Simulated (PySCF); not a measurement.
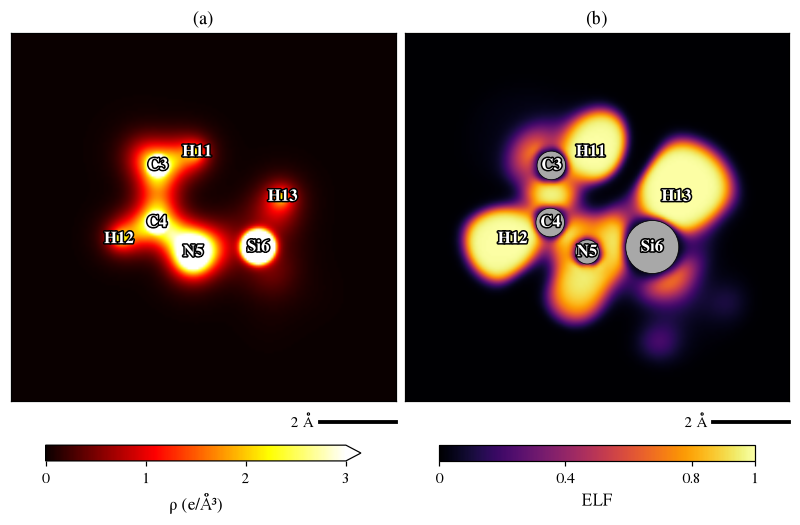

Figure. C₆H₁₁NSi. (a) total electron density; (b) ELF on the plane of atoms C3, C4 and H12. Grey discs cover the atomic cores in the ELF map.

Geometry: GFN2-xTB.

Theory: PBE0/pcSseg-1, SCF density, gas phase, non-relativistic (PySCF).

The calculation's input:

```
{"job": {"kind": "nmr", "xc": "PBE0", "basis": "pcSseg-1"}, "charge": 0, "multiplicity": 1}
C      3.914831     0.952098     0.214016
C      3.104778     0.136095    -0.117558
C      2.095265    -0.839022    -0.476098
C      1.099926    -0.939944     0.651138
N     -0.107371    -0.632438     0.622570
Si    -1.214739     0.039779    -0.512318
C     -2.734551    -1.089872    -0.407965
C     -1.577741     1.776066     0.163007
H      4.635360     1.666035     0.480704
H      2.573636    -1.811710    -0.624832
H      1.590190    -0.534083    -1.394371
H      1.518613    -1.307504     1.590881
H     -0.800364     0.157647    -1.928205
H     -2.520523    -2.085448    -0.783352
H     -3.554653    -0.686184    -0.992784
H     -3.075279    -1.191144     0.617366
H     -1.889647     1.734098     1.201621
H     -0.698431     2.410617     0.108924
H     -2.369104     2.254162    -0.405043
```

Launched as:

```sh
OMP_NUM_THREADS=1 python probes_run.py task.json out
```

Describe what can be read from this map.

- The section cuts through C, N, Si and H sites.
- C–N (1.25 Å): ρ at the midpoint is about 2.9 e/Å³; the ELF peaks at about 0.90 between the atoms (a multiple bond).
- Si–N (1.72 Å): ρ is about 1.1 e/Å³ halfway; the ELF peaks at about 0.90 between the atoms, as expected for a polar covalent bond.
- Si–H (1.48 Å): ρ at the midpoint is about 0.78 e/Å³; the ELF climbs to about 1 towards the hydrogen, as it does in any bond to H.
- The ELF also peaks beside N5, away from the bonds: lone-pair regions.

The PBE0/pcSseg-1 NMR shielding run behind this (19 atoms in its input) took 46 s of wall time on one thread of Arm Neoverse V1, with a peak memory of 0.88 GiB. The host was shared with other jobs.
